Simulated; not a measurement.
**Molecular dynamics of BH₃O (part 4 of 5)**

The same run, continued: BH₃O; RKS CAM-B3LYP/def2-SVP. It belongs to a series of runs on one base structure; here: dynamics from the start.

Geometry of the input (Å):
```
B  -0.0176  -0.0241  0.0101
O  -0.0020  -0.1087  1.3502
H  -0.8786  -0.1755  1.7469
H  1.0514  0.0612  -0.5386
H  -1.0627  -0.0344  -0.6015
```

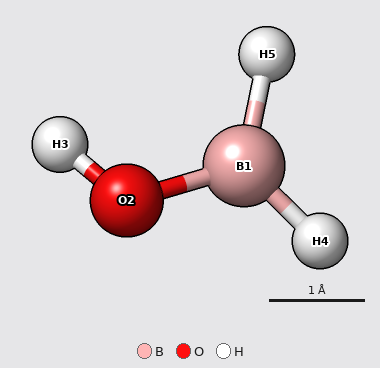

Figure 1. The geometry at step 96 of the log (ball-and-stick view, seen at a tilt; atoms are numbered from 1 in the order of the input).

**Trajectory as extended XYZ, continued**
```
5
Properties=species:S:1:pos:R:3:forces:R:3 step=71 time_fs=71.0 energy=-2769.51933 temperature=158.9
B    -0.0082   -0.0106    0.0119   -2.9073  -0.6849   0.1271
O    -0.0023   -0.1247    1.3476   -0.3551   0.5654   0.4061
H    -0.8730   -0.0257    1.7715    0.3618  -0.3840  -0.2741
H     0.9964    0.1045   -0.5015    1.7657   0.1591  -0.9544
H    -1.1084   -0.1180   -0.6401    1.1350   0.3443   0.6951
5
Properties=species:S:1:pos:R:3:forces:R:3 step=73 time_fs=73.0 energy=-2769.52411 temperature=168.8
B    -0.0065   -0.0110    0.0098   -2.6505  -0.6493   0.1713
O    -0.0050   -0.1266    1.3481    0.7306   0.5043  -0.1629
H    -0.8517   -0.0018    1.7654   -0.6605  -0.3140   0.2176
H     1.0108    0.1237   -0.5025    1.3645   0.0930  -0.8038
H    -1.1203   -0.1263   -0.6188    1.2159   0.3660   0.5778
5
Properties=species:S:1:pos:R:3:forces:R:3 step=74 time_fs=74.0 energy=-2769.58058 temperature=307.3
B    -0.0094   -0.0121    0.0091   -1.4696  -0.4774  -0.0201
O    -0.0059   -0.1271    1.3482    0.9557   0.4838  -0.2769
H    -0.8480    0.0055    1.7642   -0.8470  -0.2962   0.3131
H     1.0403    0.1351   -0.5159    0.4446  -0.0440  -0.3499
H    -1.1084   -0.1252   -0.5993    0.9163   0.3338   0.3337
5
Properties=species:S:1:pos:R:3:forces:R:3 step=75 time_fs=75.0 energy=-2769.60482 temperature=368.5
B    -0.0137   -0.0137    0.0084   -0.0833  -0.2649  -0.0853
O    -0.0061   -0.1273    1.3483    0.7429   0.5181  -0.1641
H    -0.8525    0.0099    1.7661   -0.5878  -0.3380   0.1857
H     1.0742    0.1461   -0.5326   -0.4530  -0.1887   0.0970
H    -1.0877   -0.1209   -0.5764    0.3813   0.2735  -0.0333
5
Properties=species:S:1:pos:R:3:forces:R:3 step=76 time_fs=76.0 energy=-2769.57236 temperature=291.0
B    -0.0180   -0.0154    0.0075    1.2482  -0.0555   0.0578
O    -0.0060   -0.1272    1.3482    0.2669   0.5820   0.0763
H    -0.8626    0.0112    1.7697   -0.0642  -0.4147  -0.0741
H     1.1038    0.1554   -0.5484   -1.1114  -0.3055   0.4277
H    -1.0633   -0.1140   -0.5538   -0.3395   0.1937  -0.4877
5
Properties=species:S:1:pos:R:3:forces:R:3 step=77 time_fs=77.0 energy=-2769.50615 temperature=132.3
B    -0.0212   -0.0173    0.0067    2.3098   0.1178   0.3231
O    -0.0057   -0.1268    1.3481   -0.1758   0.6232   0.2871
H    -0.8733    0.0085    1.7726    0.4169  -0.4741  -0.3097
H     1.1229    0.1617   -0.5602   -1.4844  -0.3825   0.6216
H    -1.0420   -0.1052   -0.5358   -1.0665   0.1156  -0.9220
5
Properties=species:S:1:pos:R:3:forces:R:3 step=79 time_fs=79.0 energy=-2769.50205 temperature=126.7
B    -0.0211   -0.0205    0.0062    2.5597   0.2639   0.5144
O    -0.0054   -0.1247    1.3486   -0.2737   0.5305   0.2889
H    -0.8808   -0.0108    1.7686    0.5348  -0.4348  -0.3488
H     1.1175    0.1631   -0.5654   -1.4348  -0.4125   0.6375
H    -1.0341   -0.0846   -0.5285   -1.3860   0.0528  -1.0920
5
Properties=species:S:1:pos:R:3:forces:R:3 step=80 time_fs=80.0 energy=-2769.58505 temperature=329.9
B    -0.0175   -0.0218    0.0066    1.5694   0.2398   0.3513
O    -0.0056   -0.1232    1.3491    0.1046   0.4153   0.0761
H    -0.8763   -0.0269    1.7613    0.1366  -0.3519  -0.1423
H     1.0934    0.1579   -0.5586   -1.0064  -0.3597   0.4531
H    -1.0505   -0.0734   -0.5408   -0.8042   0.0564  -0.7382
5
Properties=species:S:1:pos:R:3:forces:R:3 step=81 time_fs=81.0 energy=-2769.64399 temperature=477.3
B    -0.0124   -0.0229    0.0074    0.1239   0.1747   0.2202
O    -0.0057   -0.1214    1.3497    0.5856   0.2991  -0.1859
H    -0.8706   -0.0465    1.7525   -0.3773  -0.2684   0.1154
H     1.0596    0.1492   -0.5474   -0.2868  -0.2563   0.1189
H    -1.0748   -0.0617   -0.5604   -0.0455   0.0508  -0.2687
5
Properties=species:S:1:pos:R:3:forces:R:3 step=82 time_fs=82.0 energy=-2769.63248 temperature=454.6
B    -0.0073   -0.0239    0.0083   -1.4537   0.0870   0.2541
O    -0.0055   -0.1194    1.3502    0.8778   0.2136  -0.3529
H    -0.8684   -0.0687    1.7449   -0.7065  -0.2138   0.2805
H     1.0228    0.1379   -0.5350    0.6633  -0.1131  -0.3446
H    -1.0996   -0.0494   -0.5825    0.6190   0.0263   0.1628
5
Properties=species:S:1:pos:R:3:forces:R:3 step=83 time_fs=83.0 energy=-2769.57062 temperature=309.5
B    -0.0034   -0.0248    0.0095   -2.7944   0.0138   0.3902
O    -0.0047   -0.1173    1.3504    0.7443   0.1545  -0.3082
H    -0.8729   -0.0931    1.7398   -0.6080  -0.1829   0.2475
H     0.9923    0.1256   -0.5259    1.5932   0.0269  -0.8110
H    -1.1185   -0.0368   -0.6032    1.0649  -0.0123   0.4816
5
Properties=species:S:1:pos:R:3:forces:R:3 step=84 time_fs=84.0 energy=-2769.52520 temperature=202.9
B    -0.0020   -0.0256    0.0110   -3.4488   0.0121   0.3926
O    -0.0035   -0.1151    1.3505    0.2361   0.0851  -0.0746
H    -0.8834   -0.1193    1.7372   -0.1335  -0.1389   0.0535
H     0.9770    0.1134   -0.5245    2.0736   0.0979  -1.0445
H    -1.1273   -0.0243   -0.6194    1.2726  -0.0563   0.6731
5
Properties=species:S:1:pos:R:3:forces:R:3 step=86 time_fs=86.0 energy=-2769.60711 temperature=404.2
B    -0.0081   -0.0272    0.0148   -2.0455   0.2451  -0.4216
O    -0.0009   -0.1106    1.3507   -0.7603  -0.1413   0.3983
H    -0.9029   -0.1753    1.7313    0.7801   0.0426  -0.2688
H     1.0034    0.0916   -0.5502    1.0023  -0.0134  -0.3914
H    -1.1085   -0.0011   -0.6318    1.0234  -0.1330   0.6835
5
Properties=species:S:1:pos:R:3:forces:R:3 step=87 time_fs=87.0 energy=-2769.65235 temperature=519.2
B    -0.0145   -0.0278    0.0164   -0.5906   0.3604  -0.8377
O    -0.0002   -0.1084    1.3510   -0.8388  -0.2497   0.4145
H    -0.9032   -0.2034    1.7251    0.8038   0.1309  -0.2247
H     1.0350    0.0808   -0.5711    0.0529  -0.0874   0.1608
H    -1.0832    0.0088   -0.6280    0.5726  -0.1543   0.4870
5
Properties=species:S:1:pos:R:3:forces:R:3 step=88 time_fs=88.0 energy=-2769.64342 temperature=501.0
B    -0.0213   -0.0280    0.0173    0.8981   0.4139  -0.9569
O     0.0000   -0.1063    1.3517   -0.5871  -0.3097   0.2471
H    -0.8958   -0.2303    1.7166    0.4905   0.1728  -0.0381
H     1.0673    0.0691   -0.5905   -0.7196  -0.1202   0.6001
H    -1.0523    0.0173   -0.6194   -0.0819  -0.1569   0.1478
5
Properties=species:S:1:pos:R:3:forces:R:3 step=89 time_fs=89.0 energy=-2769.58227 temperature=353.5
B    -0.0275   -0.0279    0.0173    2.2213   0.4047  -0.7716
O    -0.0002   -0.1045    1.3525   -0.1214  -0.3091  -0.0411
H    -0.8836   -0.2556    1.7077   -0.0370   0.1566   0.2273
H     1.0928    0.0562   -0.6042   -1.2170  -0.1121   0.8700
H    -1.0221    0.0243   -0.6095   -0.8460  -0.1402  -0.2847
5
Properties=species:S:1:pos:R:3:forces:R:3 step=90 time_fs=90.0 energy=-2769.50981 temperature=179.5
B    -0.0316   -0.0274    0.0166    3.1489   0.3531  -0.4517
O    -0.0004   -0.1028    1.3533    0.3099  -0.2779  -0.3170
H    -0.8718   -0.2796    1.7010   -0.5195   0.1143   0.4557
H     1.1068    0.0422   -0.6097   -1.4475  -0.0747   0.9801
H    -0.9998    0.0299   -0.6022   -1.4918  -0.1148  -0.6671
5
Properties=species:S:1:pos:R:3:forces:R:3 step=91 time_fs=91.0 energy=-2769.48759 temperature=127.3
B    -0.0330   -0.0265    0.0155    3.3991   0.2875  -0.2308
O    -0.0004   -0.1013    1.3538    0.4248  -0.2856  -0.4346
H    -0.8649   -0.3026    1.6986   -0.6652   0.1179   0.5231
H     1.1069    0.0274   -0.6058   -1.4312  -0.0183   0.9479
H    -0.9918    0.0345   -0.6012   -1.7275  -0.1015  -0.8056
5
Properties=species:S:1:pos:R:3:forces:R:3 step=93 time_fs=93.0 energy=-2769.60428 temperature=411.2
B    -0.0271   -0.0242    0.0127    1.5865   0.1687  -0.2463
O     0.0001   -0.0987    1.3543   -0.3329  -0.5348  -0.1489
H    -0.8675   -0.3444    1.7077    0.0984   0.3876   0.1531
H     1.0685   -0.0022   -0.5723   -0.6064   0.1198   0.4404
H    -1.0225    0.0408   -0.6207   -0.7456  -0.1413  -0.1983
5
Properties=species:S:1:pos:R:3:forces:R:3 step=94 time_fs=94.0 energy=-2769.61972 temperature=451.3
B    -0.0214   -0.0227    0.0110   -0.0388   0.1073  -0.1387
O     0.0002   -0.0979    1.3543   -0.7141  -0.6682   0.0176
H    -0.8697   -0.3607    1.7156    0.5012   0.5451  -0.0688
H     1.0377   -0.0157   -0.5475    0.2371   0.1819  -0.0526
H    -1.0520    0.0420   -0.6354    0.0146  -0.1660   0.2424
5
Properties=species:S:1:pos:R:3:forces:R:3 step=95 time_fs=95.0 energy=-2769.56295 temperature=316.6
B    -0.0157   -0.0212    0.0091   -1.6880   0.0458   0.1735
O    -0.0001   -0.0975    1.3544   -0.8173  -0.7147   0.0552
H    -0.8672   -0.3719    1.7229    0.6269   0.6210  -0.1796
H     1.0092   -0.0276   -0.5230    1.2332   0.2230  -0.6272
H    -1.0814    0.0417   -0.6478    0.6451  -0.1751   0.5781
5
Properties=species:S:1:pos:R:3:forces:R:3 step=96 time_fs=96.0 energy=-2769.48437 temperature=129.4
B    -0.0116   -0.0196    0.0074   -2.8966  -0.0108   0.5111
O    -0.0009   -0.0975    1.3544   -0.5901  -0.6463  -0.0628
H    -0.8586   -0.3771    1.7284    0.4197   0.5830  -0.1408
H     0.9923   -0.0373   -0.5045    2.0036   0.2408  -1.0764
H    -1.1048    0.0396   -0.6547    1.0635  -0.1667   0.7689
5
Properties=species:S:1:pos:R:3:forces:R:3 step=97 time_fs=97.0 energy=-2769.46068 temperature=71.9
B    -0.0100   -0.0180    0.0062   -3.1986  -0.0724   0.6118
O    -0.0021   -0.0979    1.3545   -0.0957  -0.4796  -0.3005
H    -0.8460   -0.3767    1.7327   -0.0553   0.4439   0.0315
H     0.9945   -0.0448   -0.4963    2.0924   0.2527  -1.1631
H    -1.1181    0.0360   -0.6542    1.2572  -0.1446   0.8203
5
Properties=species:S:1:pos:R:3:forces:R:3 step=98 time_fs=98.0 energy=-2769.50840 temperature=186.4
B    -0.0112   -0.0164    0.0054   -2.5212  -0.1517   0.4234
O    -0.0033   -0.0986    1.3543    0.4664  -0.2846  -0.5584
H    -0.8338   -0.3721    1.7373   -0.5915   0.2721   0.2491
H     1.0169   -0.0499   -0.4991    1.4169   0.2766  -0.8558
H    -1.1193    0.0309   -0.6459    1.2294  -0.1124   0.7416
5
Properties=species:S:1:pos:R:3:forces:R:3 step=100 time_fs=100.0 energy=-2769.60119 temperature=420.9
B    -0.0194   -0.0138    0.0049    0.1461  -0.3231   0.0423
O    -0.0048   -0.1004    1.3529    0.6867  -0.1870  -0.5816
H    -0.8291   -0.3560    1.7548   -0.7152   0.2126   0.2555
H     1.0927   -0.0519   -0.5248   -0.6040   0.3285   0.0981
H    -1.0889    0.0179   -0.6098    0.4864  -0.0311   0.1858
5
Properties=species:S:1:pos:R:3:forces:R:3 step=101 time_fs=101.0 energy=-2769.57436 temperature=358.7
B    -0.0240   -0.0129    0.0047    1.4555  -0.3811   0.1554
O    -0.0049   -0.1015    1.3517    0.2542  -0.2951  -0.2847
H    -0.8378   -0.3449    1.7678   -0.2155   0.3372  -0.0260
H     1.1268   -0.0482   -0.5385   -1.2939   0.3298   0.4243
H    -1.0642    0.0107   -0.5873   -0.2003   0.0091  -0.2691
5
Properties=species:S:1:pos:R:3:forces:R:3 step=102 time_fs=102.0 energy=-2769.51268 temperature=211.7
B    -0.0273   -0.0123    0.0047    2.5046  -0.4074   0.4059
O    -0.0048   -0.1028    1.3502   -0.2082  -0.3885   0.0544
H    -0.8487   -0.3306    1.7806    0.3137   0.4443  -0.3316
H     1.1487   -0.0414   -0.5483   -1.6747   0.3119   0.6091
H    -1.0414    0.0035   -0.5672   -0.9355   0.0397  -0.7378
5
Properties=species:S:1:pos:R:3:forces:R:3 step=103 time_fs=103.0 energy=-2769.47256 temperature=118.6
B    -0.0283   -0.0121    0.0050    3.0499  -0.3999   0.5993
O    -0.0048   -0.1043    1.3488   -0.4613  -0.4019   0.3059
H    -0.8565   -0.3120    1.7903    0.6227   0.4670  -0.5252
H     1.1546   -0.0316   -0.5522   -1.7764   0.2788   0.6702
H    -1.0274   -0.0033   -0.5542   -1.4349   0.0560  -1.0502
5
Properties=species:S:1:pos:R:3:forces:R:3 step=104 time_fs=104.0 energy=-2769.50435 temperature=199.5
B    -0.0267   -0.0122    0.0059    2.8466  -0.3651   0.5756
O    -0.0052   -0.1061    1.3476   -0.4033  -0.3271   0.4065
H    -0.8585   -0.2888    1.7950    0.6030   0.3957  -0.5401
H     1.1436   -0.0190   -0.5497   -1.6103   0.2354   0.6137
H    -1.0271   -0.0096   -0.5511   -1.4360   0.0611  -1.0557
5
Properties=species:S:1:pos:R:3:forces:R:3 step=105 time_fs=105.0 energy=-2769.59252 temperature=416.8
B    -0.0224   -0.0127    0.0073    1.8731  -0.3171   0.3628
O    -0.0057   -0.1080    1.3466   -0.0438  -0.1936   0.3461
H    -0.8546   -0.2617    1.7945    0.2623   0.2596  -0.3744
H     1.1170   -0.0042   -0.5413   -1.1521   0.1884   0.4244
H    -1.0406   -0.0153   -0.5582   -0.9394   0.0628  -0.7588
5
Properties=species:S:1:pos:R:3:forces:R:3 step=107 time_fs=107.0 energy=-2769.65087 temperature=570.2
B    -0.0102   -0.0145    0.0109   -1.3655  -0.2475   0.1194
O    -0.0067   -0.1123    1.3451    0.9201   0.0418   0.0464
H    -0.8444   -0.2010    1.7854   -0.7060   0.0033   0.1360
H     1.0377    0.0309   -0.5155    0.6798   0.1356  -0.4133
H    -1.0878   -0.0251   -0.5901    0.4717   0.0668   0.1115
5
Properties=species:S:1:pos:R:3:forces:R:3 step=108 time_fs=108.0 energy=-2769.57713 temperature=398.5
B    -0.0051   -0.0157    0.0129   -2.8737  -0.2447   0.2034
O    -0.0064   -0.1144    1.3444    0.9584   0.0770   0.1133
H    -0.8473   -0.1699    1.7817   -0.7537  -0.0491   0.1686
H     1.0025    0.0505   -0.5061    1.7171   0.1519  -0.9149
H    -1.1081   -0.0290   -0.6066    0.9519   0.0650   0.4297
5
Properties=species:S:1:pos:R:3:forces:R:3 step=109 time_fs=109.0 energy=-2769.51983 temperature=264.0
B    -0.0026   -0.0171    0.0151   -3.6293  -0.2284   0.1522
O    -0.0056   -0.1165    1.3438    0.5554   0.0933   0.4081
H    -0.8574   -0.1391    1.7795   -0.3616  -0.0867  -0.0169
H     0.9836    0.0718   -0.5054    2.2388   0.1634  -1.1623
H    -1.1193   -0.0324   -0.6190    1.1966   0.0585   0.6189
5
Properties=species:S:1:pos:R:3:forces:R:3 step=110 time_fs=110.0 energy=-2769.53545 temperature=301.1
B    -0.0033   -0.0188    0.0174   -3.3161  -0.1371  -0.2284
O    -0.0044   -0.1185    1.3435   -0.0343   0.1359   0.7823
H    -0.8711   -0.1089    1.7772    0.2113  -0.1519  -0.2729
H     0.9861    0.0946   -0.5159    1.9229   0.1054  -0.9647
H    -1.1191   -0.0352   -0.6256    1.2162   0.0478   0.6836
5
Properties=species:S:1:pos:R:3:forces:R:3 step=111 time_fs=111.0 energy=-2769.59302 temperature=442.0
B    -0.0070   -0.0206    0.0195   -2.1734   0.0428  -0.8028
O    -0.0033   -0.1205    1.3436   -0.5011   0.2094   1.0439
H    -0.8828   -0.0801    1.7722    0.6496  -0.2441  -0.4342
H     1.0070    0.1187   -0.5357    1.0030  -0.0424  -0.4317
H    -1.1072   -0.0375   -0.6256    1.0219   0.0343   0.6248
5
Properties=species:S:1:pos:R:3:forces:R:3 step=112 time_fs=112.0 energy=-2769.62673 temperature=529.7
B    -0.0126   -0.0224    0.0210   -0.7037   0.2564  -1.2456
O    -0.0024   -0.1223    1.3444   -0.6668   0.2873   1.0728
H    -0.8884   -0.0535    1.7631    0.7718  -0.3317  -0.4186
H     1.0377    0.1424   -0.5597   -0.0155  -0.2314   0.1575
H    -1.0855   -0.0396   -0.6197    0.6143   0.0194   0.4338
5
Properties=species:S:1:pos:R:3:forces:R:3 step=114 time_fs=114.0 energy=-2769.53811 temperature=318.3
B    -0.0245   -0.0251    0.0204    2.0472   0.5721  -1.0996
O    -0.0018   -0.1255    1.3477   -0.0563   0.3436   0.4255
H    -0.8795   -0.0099    1.7345    0.0319  -0.3750   0.0880
H     1.0915    0.1819   -0.5992   -1.2981  -0.5286   0.8898
H    -1.0299   -0.0433   -0.5983   -0.7248  -0.0121  -0.3037
5
Properties=species:S:1:pos:R:3:forces:R:3 step=115 time_fs=115.0 energy=-2769.46229 temperature=135.0
B    -0.0284   -0.0257    0.0185    2.9742   0.6414  -0.6860
O    -0.0017   -0.1268    1.3499    0.4181   0.3190  -0.0363
H    -0.8722    0.0067    1.7198   -0.5130  -0.3329   0.3946
H     1.1022    0.1948   -0.6076   -1.5117  -0.6016   1.0031
H    -1.0088   -0.0453   -0.5899   -1.3675  -0.0259  -0.6754
5
Properties=species:S:1:pos:R:3:forces:R:3 step=116 time_fs=116.0 energy=-2769.43688 temperature=75.3
B    -0.0296   -0.0258    0.0160    3.2703   0.6498  -0.3353
O    -0.0013   -0.1279    1.3521    0.6175   0.3156  -0.3616
H    -0.8697    0.0201    1.7089   -0.7705  -0.3110   0.5475
H     1.0985    0.2019   -0.6064   -1.4774  -0.6216   0.9746
H    -1.0007   -0.0475   -0.5880   -1.6399  -0.0327  -0.8253
5
Properties=species:S:1:pos:R:3:forces:R:3 step=117 time_fs=117.0 energy=-2769.48771 temperature=199.1
B    -0.0279   -0.0253    0.0132    2.7673   0.5895  -0.1574
O    -0.0006   -0.1288    1.3540    0.3714   0.3786  -0.4645
H    -0.8746    0.0306    1.7032   -0.5610  -0.3579   0.4798
H     1.0806    0.2032   -0.5959   -1.1852  -0.5830   0.8022
H    -1.0083   -0.0501   -0.5939   -1.3925  -0.0273  -0.6601
5
Properties=species:S:1:pos:R:3:forces:R:3 step=118 time_fs=118.0 energy=-2769.56498 temperature=387.7
B    -0.0236   -0.0243    0.0103    1.5535   0.4483  -0.0397
O     0.0004   -0.1295    1.3557   -0.1696   0.4935  -0.4193
H    -0.8849    0.0377    1.7020   -0.0350  -0.4591   0.2672
H     1.0513    0.1988   -0.5776   -0.5928  -0.4747   0.4616
H    -1.0293   -0.0529   -0.6063   -0.7561  -0.0080  -0.2699
5
Properties=species:S:1:pos:R:3:forces:R:3 step=120 time_fs=120.0 energy=-2769.53299 temperature=317.7
B    -0.0125   -0.0212    0.0044   -1.8405  -0.0498   0.6707
O     0.0018   -0.1300    1.3584   -0.9458   0.6550  -0.4160
H    -0.9018    0.0379    1.7052    0.7464  -0.5904  -0.0731
H     0.9837    0.1781   -0.5324    1.4218  -0.0691  -0.6876
H    -1.0863   -0.0585   -0.6347    0.6180   0.0543   0.5060
```

Cost: the CAM-B3LYP/def2-SVP dynamics run behind this (5 atoms in its input) took 91 s of wall time on one thread of Arm Neoverse V2, with a peak memory of 0.082 GiB. The command was `dft run input.yaml --threads 1 --pin off --max-ram 2048MiB --backend cpu --events-out ev --progress --plain --runs-dir out`. The host was shared with other jobs. The program was a development build.
